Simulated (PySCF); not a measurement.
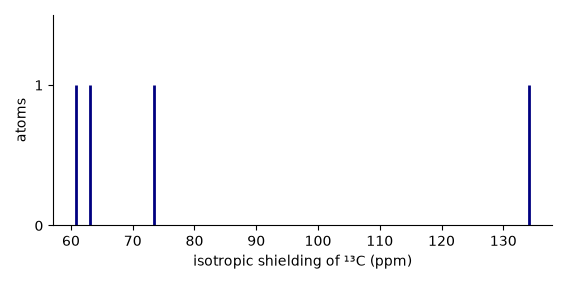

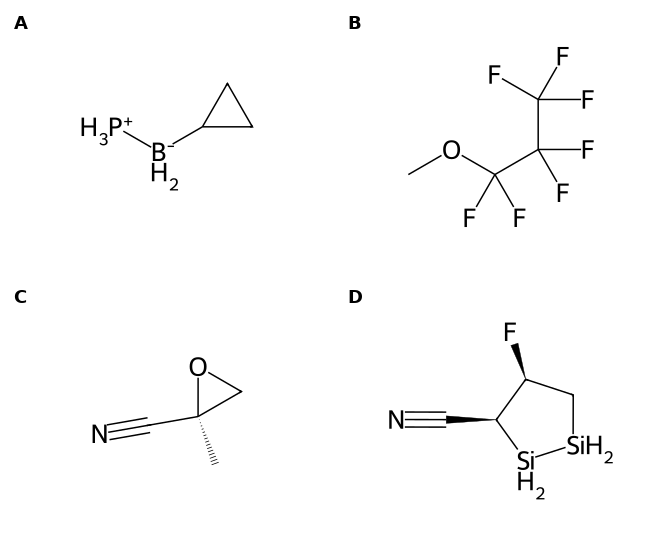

The sticks are computed shieldings of one of the molecules, for one fixed geometry (PBE0-D3(BJ)/def2-SVP) with near-equal lines merged to their mean. Low shielding means a high chemical shift. Method: GIAO PBE0/pcSseg-1 NMR shielding, non-relativistic, IEF-PCM chloroform (PySCF 2.14.0).

Match the spectrum to a structure.

Answer. B, `COC(F)(F)C(F)(F)C(F)(F)F`. Its 4 C atoms give lines at 60.8, 63.1, 73.5, 134.2 ppm.

Time and hardware: 4 timed runs behind this (PBE0/pcSseg-1 NMR shielding; inputs of 11 to 16 atoms) needed 6.4 to 45 s of wall time each, on one thread of various AMD EPYC and Intel Xeon processors. The hosts were shared with other jobs.
